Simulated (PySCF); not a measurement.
```xyz
4
charge 0, multiplicity 1
F     0.0020   -0.3843   -1.1941
H     0.0000    0.4552   -0.7986
F     0.0000    0.3843    1.1941
H     0.0000   -0.4552    0.7986
```

Geometry: a fixed input geometry, not necessarily a minimum.

Work out the structure from the coordinates.

The species is H₂F₂. Its SMILES string is `F.F`. Judged by distances it falls into 2 fragments: HF, HF. All atoms lie on one plane.

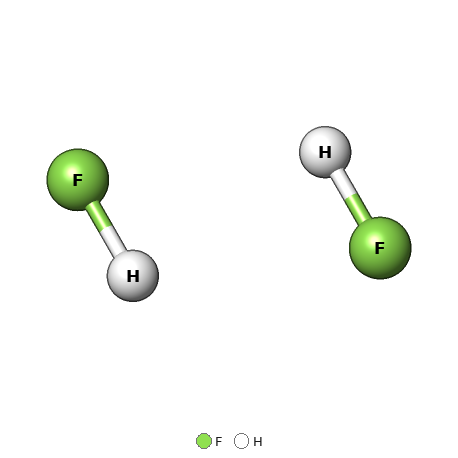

(Drawn from a calculation with PySCF.)
